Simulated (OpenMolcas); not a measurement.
# Run report: H$_{2}$O, single-point calculation

The run: single-point calculation of H$_{2}$O, SMILES O. Method and program: HF/ANO-R0, RHF, sfX2C (OpenMolcas 26.06).

The geometry comes from this level: PBE0-D4/def2-TZVP.

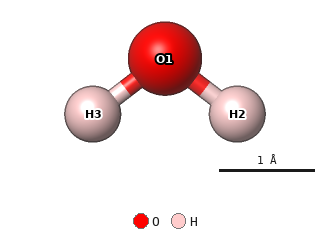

The structure (ball-and-stick view, seen on its broad side; atoms are numbered from 1 in the order of the input). Bond lengths as drawn: H–O 0.96 Å.

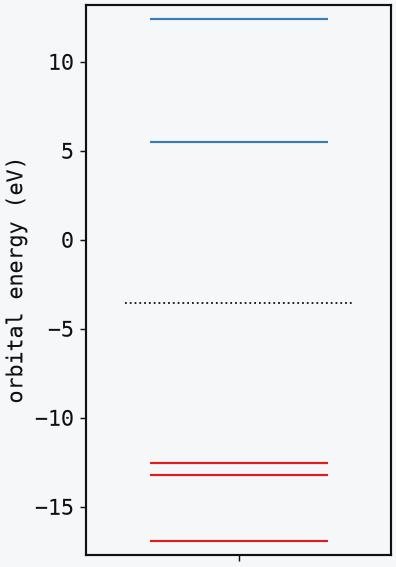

Orbital energies near the frontier; the dotted line parts filled from empty levels, and levels within 0.02 eV of each other stand side by side. Highest filled −12.57 eV, lowest empty 5.50 eV, 18.07 eV apart.

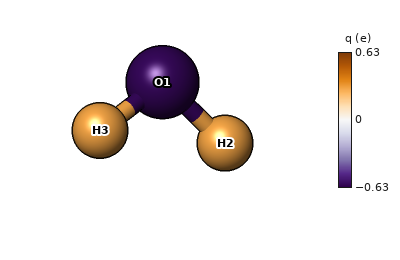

Mulliken charges, as the colour of each atom (ball-and-stick view, seen at a tilt; atoms are numbered from 1 in the order of the input). By element: O −0.60 and H +0.30 e.

The input that produced these results follows, with the program's output.

Input file
```
* H2O Hartree-Fock

&GATEWAY
  Coord=struct.xyz
  Basis=ANO-R0
  Group=NoSym

&SEWARD

&SCF
  PrOrbitals=0

&LOCALISATION
  Occupied
  Freeze
  Pipek-Mezey

&LOCALISATION
  FileOrb=$Project.LocOrb
  Virtual
  Pipek-Mezey
```

File struct.xyz
```
3

O     -0.302700     0.200200    -0.140600
H      0.466500     0.548400     0.315300
H     -0.163800    -0.748600    -0.174700
```

Command:
```bash
export MOLCAS_MEM=1860
pymolcas step1.input > step1.log
```

The program's output
```
--- Start Module: gateway ---

                                              &GATEWAY

                       available to each process: 1.9 GB of memory, 1 thread

++    Symmetry information:
      ---------------------

                    Character Table for C1

                             E
                    a        1  x, y, xy, Rz, z, xz, Ry, yz, Rx, I
--

++    Basis set information:
      ----------------------

      Basis set label: O.ANO-R...2S1P.

      Electronic valence basis set:
      ------------------
      Associated Effective Charge   8.000000 au
      Associated Actual Charge      8.000000 au
      Nuclear Model: Finite nucleus - Gaussian distribution
        Gaussian exponent, Xi/bohr**(-2):  5.86314E+08

      Shell  nPrim  nBasis  Cartesian Spherical Contaminant
         s      13       2        X
         p       8       1        X

      Basis set label: H.ANO-R...1S.

      Electronic valence basis set:
      ------------------
      Associated Effective Charge   1.000000 au
      Associated Actual Charge      1.000000 au
      Nuclear Model: Finite nucleus - Gaussian distribution
        Gaussian exponent, Xi/bohr**(-2):  2.12482E+09

      Shell  nPrim  nBasis  Cartesian Spherical Contaminant
         s       7       1        X
--

++    Molecular structure info:
      -------------------------

                    ************************************************
                    **** Cartesian Coordinates / bohr, angstrom ****
                    ************************************************

     Center  Label                x              y              z                     x              y              z
        1      O1              -0.572020       0.378323      -0.265695             -0.302700       0.200200      -0.140600
        2      H2               0.881557       1.036326       0.595831              0.466500       0.548400       0.315300
        3      H3              -0.309537      -1.414649      -0.330135             -0.163800      -0.748600      -0.174700

                    ***************************************
                    *    InterNuclear Distances / bohr    *
                    ***************************************

               1 O1            2 H2            3 H3
    1 O1       0.000000
    2 H2       1.813307        0.000000
    3 H3       1.813229        2.878089        0.000000

                    *******************************************
                    *    InterNuclear Distances / angstrom    *
                    *******************************************

               1 O1            2 H2            3 H3
    1 O1       0.000000
    2 H2       0.959561        0.000000
    3 H3       0.959519        1.523019        0.000000

                    **************************************
                    *    Valence Bond Angles / degree    *
                    **************************************
                          Atom centers                 Phi
                      2 H2       1 O1       3 H3       105.05
                      1 O1       2 H2       3 H3        37.47
                      1 O1       3 H3       2 H2        37.48
--

            Nuclear Potential Energy              9.17130075 au

--- Stop Module: gateway /rc=_RC_ALL_IS_WELL_ ---

--- Start Module: seward ---

                                              &SEWARD

                       available to each process: 1.9 GB of memory, 1 thread

               SEWARD will generate:
                  Multipole Moment integrals up to order  2
                  Kinetic Energy integrals
                  Nuclear Attraction integrals (finite nuclei - Gaussian type)
                  One-Electron Hamiltonian integrals
                  Velocity integrals
                  Relativistic X2C integrals
                  Orbital angular momentum around ( -0.4760   0.3148  -0.2211 )
                  Velocity quadrupole around ( -0.4760   0.3148  -0.2211 )
                  Atomic mean-field integrals
                  Two-Electron Repulsion integrals

                   Integrals are discarded if absolute value <: 1.00E-14
                   Integral cutoff threshold is set to       <: 1.00E-16

            Nuclear Potential Energy              9.17130075 au

      Basis set specifications :
      Symmetry species         a
      Basis functions            7

--- Stop Module: seward /rc=_RC_ALL_IS_WELL_ ---

--- Start Module: scf ---

                                                &SCF

                       available to each process: 1.9 GB of memory, 1 thread

++    Input section:
      --------------

      Header of the integral files:

      Cartesian coordinates in angstrom:
      -----------------------------------------------------
      No.  Label        X            Y            Z
      -----------------------------------------------------
       1   O1        -0.30270000   0.20020000  -0.14060000
       2   H2         0.46650000   0.54840000   0.31530000
       3   H3        -0.16380000  -0.74860000  -0.17470000
      -----------------------------------------------------
      Nuclear repulsion energy =    9.17130075
--

++    Orbital specifications:
      -----------------------

      Symmetry species               1
                                     a
      Frozen orbitals                0
      Occupied orbitals              5
      Secondary orbitals             2
      Deleted orbitals               0
      Total number of orbitals       7
      Number of basis functions      7
--

      Molecular charge                           0.000

++    Optimization specifications:
      ----------------------------

      SCF Algorithm: Conventional
      Minimized density differences are used
      Number of density matrices in core                 5
      Maximum number of NDDO SCF iterations            400
      Maximum number of HF SCF iterations              400
      Threshold for SCF energy change             1.00E-09
      Threshold for density matrix                1.00E-04
      Threshold for Fock matrix                   1.50E-04
      Threshold for linear dependence             1.00E-09
      Threshold at which DIIS is turned on        1.50E-01
      Maximum depth in the DIIS procedure                5
      Maximum depth in the BFGS Hessian update          30
      Threshold at which QNR/C2DIIS is turned on  7.50E-02
      Threshold for Norm(delta) (QNR/C2DIIS)      1.00E-03
      All orbitals punched on: SCFORB
--

      Input vectors read from INPORB
      Orbital file label: *Guess orbitals

++ Convergence information
                                   SCF        iterations: Energy and convergence statistics

Iter     Tot. SCF        One-elec.       Two-elec.     Energy      Max Dij or  Max Fij      DNorm      TNorm      AccCon     Time
         Energy          Energy          Energy        Change      Delta Norm                                                in Sec.
   1   -75.475605497  -125.790365415    41.143459165   0.00E+00    6.15E-01*   3.10E-01*    4.29E+00   2.12E+01   None         0.
   2   -75.739876841  -123.169188574    38.258010980  -2.64E-01*   1.38E-01*   1.05E-01*    2.22E+00   2.05E+01   EDIIS        0.
   3   -75.758396720  -123.683752675    38.754055203  -1.85E-02*   5.06E-02*   2.99E-02*    3.19E-01   2.06E+01   c2DIIS       0.
   4   -75.760255161  -123.520776747    38.589220833  -1.86E-03*   8.74E-03*   5.96E-03*    1.02E-01   2.06E+01   QNRc2DIIS    0.
   5   -75.760417928  -123.577772516    38.646053836  -1.63E-04*   6.29E-03*   2.68E-03*    2.37E-02   2.06E+01   QNRc2DIIS    0.
   6   -75.760462826  -123.576843560    38.645079981  -4.49E-05*   1.81E-03*   9.04E-04*    1.54E-03   2.06E+01   QNRc2DIIS    0.
   7   -75.760466421  -123.572901726    38.641134553  -3.59E-06*   3.25E-04    2.47E-04*    3.73E-05   2.06E+01   QNRc2DIIS    0.
   8   -75.760466576  -123.573070949    38.641303621  -1.55E-07*   3.25E-06    1.35E-06     3.52E-05   2.06E+01   QNRc2DIIS    0.
   9   -75.760466576  -123.573079545    38.641312216  -9.86E-12    6.38E-07    2.24E-07     5.15E-06   2.06E+01   QNRc2DIIS    0.

       Convergence after   9 Iterations
--

 *****************************************************************************************************************************
 *                                             SCF/KS-DFT Program, Final results                                             *
 *                                                       Final Results                                                       *
 *****************************************************************************************************************************

::    Total SCF energy                                -75.7604665763
      One-electron energy                            -123.5730795451
      Two-electron energy                              38.6413122165
      Nuclear repulsion energy                          9.1713007523
      Kinetic energy (interpolated)                    78.1605328195
      Virial theorem                                    0.9692931182
      Total spin, S(S+1)                                0.0000000000
      Total spin, S                                     0.0000000000
      Max non-diagonal density matrix element           0.0000012597
      Max non-diagonal Fock matrix element              0.0000002096

      No orbitals printed

++    Molecular charges:
      ------------------

      Mulliken charges per centre
      ---------------------------

                O1      H2      H3
      Total    8.5965  0.7018  0.7017

      N-E     -0.5965  0.2982  0.2983

      Total electronic charge=   10.000000

      Total            charge=   -0.000000
--

++    Static properties:
      ------------------

      LoProp Charges per center

                   O1       H2       H3
      Nuclear      8.0000   1.0000   1.0000
      Electronic  -8.5199  -0.7400  -0.7400

      Total       -0.5199   0.2600   0.2600
--

++    Natural Bond Order analysis
      ---------------------------
      Based on LoProp computed density
      -------------------------------------------------------------------------------------
      Atom A       Atom B       Bond Order
      -------------------------------------------------------------------------------------
      NBO located      0.999 non-bonded electrons on atom O1
      The remaining    4.065 electrons are to be considered as diffuse
--

++    Molecular properties:
      ---------------------

      Charge (e):
                      =   -0.0000
      Dipole Moment (debye):
      Origin of the operator (angstrom)=   -0.2519    0.1666   -0.1170
                   X=  1.3951E+00               Y= -9.2286E-01               Z=  6.4797E-01           Total=  1.7938E+00
      Quadrupole Moment (debye*angstrom):
      Origin of the operator (angstrom)=   -0.2519    0.1666   -0.1170
                  XX= -7.3066E+00              XY= -2.6043E-01              XZ=  3.8702E-01              YY= -7.3916E+00
                  YZ= -6.1806E-02              ZZ= -7.8758E+00
      In traceless form (debye*angstrom)
                  XX=  3.2714E-01              XY= -3.9065E-01              XZ=  5.8053E-01              YY=  1.9959E-01
                  YZ= -9.2709E-02              ZZ= -5.2673E-01
--

--- Stop Module: scf /rc=_RC_ALL_IS_WELL_ ---

--- Start Module: localisation ---

                                           &LOCALISATION

                       available to each process: 1.9 GB of memory, 1 thread

 Header from vector file:

* SCF orbitals

 Pipek-Mezey localisation
 Convergence threshold:   1.0000E-06 (functional)
 Convergence threshold:   1.0000E-02 (gradient)
 Screening threshold  :   1.0000E-10 (orbital rotations)
 Frozen orbitals      :      1
 Orbitals to localise :      4

 CPU  time for localisation procedure:      0.00 seconds

++    Molecular orbitals:
      -------------------

      Title: Final localised MO's

      Molecular orbitals for symmetry species 1: a

      Basis set list:
        1 O1     1s
        2 O1     2s
        3 O1     2px
        4 O1     2py
        5 O1     2pz
        6 H2     1s
        7 H3     1s

  Index Energy  Occupation Coefficients ...

    1  -20.2820    2.0000          1 O1     1s     ( 1.000),

    2    0.0000    2.0000          2 O1     2s     (-0.332),     4 O1     2py    ( 0.586),     6 H2     1s     ( 0.307),     7 H3     1s     (-0.579),

    3    0.0000    2.0000          2 O1     2s     (-0.332),     3 O1     2px    (-0.520),     5 O1     2pz    (-0.296),     6 H2     1s     (-0.579),
                                   7 H3     1s     ( 0.307),

    4    0.0000    2.0000          2 O1     2s     (-0.836),     3 O1     2px    ( 0.486),

    5    0.0000    2.0000          3 O1     2px    (-0.473),     5 O1     2pz    ( 0.875),

    6    0.2020    0.0000          2 O1     2s     (-0.764),     3 O1     2px    (-0.404),     6 H2     1s     ( 0.668),     7 H3     1s     ( 0.668),

    7    0.4552    0.0000          4 O1     2py    ( 0.839),     6 H2     1s     (-1.114),     7 H3     1s     ( 1.115),

--

--- Stop Module: localisation /rc=_RC_ALL_IS_WELL_ ---

--- Start Module: localisation ---

                                           &LOCALISATION

                       available to each process: 1.9 GB of memory, 1 thread

 Header from vector file:

*Localised orbitals

 Pipek-Mezey localisation
 Convergence threshold:   1.0000E-06 (functional)
 Convergence threshold:   1.0000E-02 (gradient)
 Screening threshold  :   1.0000E-10 (orbital rotations)
 Frozen orbitals      :      5
 Orbitals to localise :      2

 CPU  time for localisation procedure:      0.00 seconds

++    Molecular orbitals:
      -------------------

      Title: Final localised MO's

      Molecular orbitals for symmetry species 1: a

      Basis set list:
        1 O1     1s
        2 O1     2s
        3 O1     2px
        4 O1     2py
        5 O1     2pz
        6 H2     1s
        7 H3     1s

  Index Energy  Occupation Coefficients ...

    1  -20.2820    2.0000          1 O1     1s     ( 1.000),

    2    0.0000    2.0000          2 O1     2s     (-0.332),     4 O1     2py    ( 0.586),     6 H2     1s     ( 0.307),     7 H3     1s     (-0.579),

    3    0.0000    2.0000          2 O1     2s     (-0.332),     3 O1     2px    (-0.520),     5 O1     2pz    (-0.296),     6 H2     1s     (-0.579),
                                   7 H3     1s     ( 0.307),

    4    0.0000    2.0000          2 O1     2s     (-0.836),     3 O1     2px    ( 0.486),

    5    0.0000    2.0000          3 O1     2px    (-0.473),     5 O1     2pz    ( 0.875),

    6    0.0000    0.0000          2 O1     2s     ( 0.764),     3 O1     2px    ( 0.404),     6 H2     1s     (-0.668),     7 H3     1s     (-0.668),

    7    0.0000    0.0000          4 O1     2py    (-0.839),     6 H2     1s     ( 1.114),     7 H3     1s     (-1.115),

--

--- Stop Module: localisation /rc=_RC_ALL_IS_WELL_ ---

.##################.
.# Happy landing! #.
.##################.

    Timing: Wall=1.97 User=1.50 System=0.46
```

Summary

| quantity | value |
| --- | --- |
| outcome | converged |
| total energy | −75.760467 hartree |
| basis functions | 7 |
| HOMO | −12.57 eV |
| LUMO | 5.50 eV |
| dipole moment | 1.79 debye |
| hardware | 1 thread of Intel Xeon @ 2.90GHz (Ice Lake), 64 GiB of memory available, shared host |
| wall time | 2.2 s |
| peak memory | 0.37 GiB |
